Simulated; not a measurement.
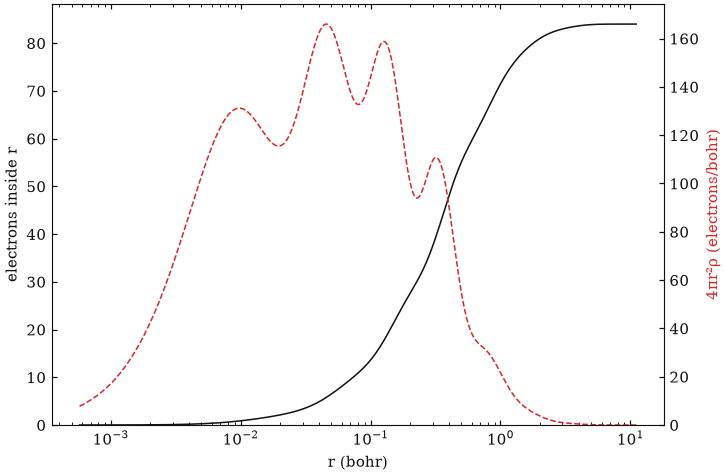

System: Fr³⁺ (Z = 87, 84 electrons), configuration [Xe] 4f14 5d10 6s2 6p3 7s1 (open shells shared over both j by 2j + 1). All numbers are computed, not measured: Dirac Kohn-Sham, PBEsol, spin-unpolarised, spherical densities, finite nucleus (the in-house radial solver).

The plot shows the number of electrons inside radius r (solid) and the radial density 4πr²ρ (dashed).

Q: Describe it and give its main numbers.

Answer: The count levels off at 84 electrons. Half of them lie within 0.342 bohr, 90 % within 1.25 bohr and 99 % within 3.21 bohr. The radial density has minima at 0.0196, 0.0808 and 0.229 bohr, where the count stands at 2.1, 11.0 and 30.2; these part the shells that the density resolves.

The run behind this took 0.17 s of wall time on one thread (processor not recorded).
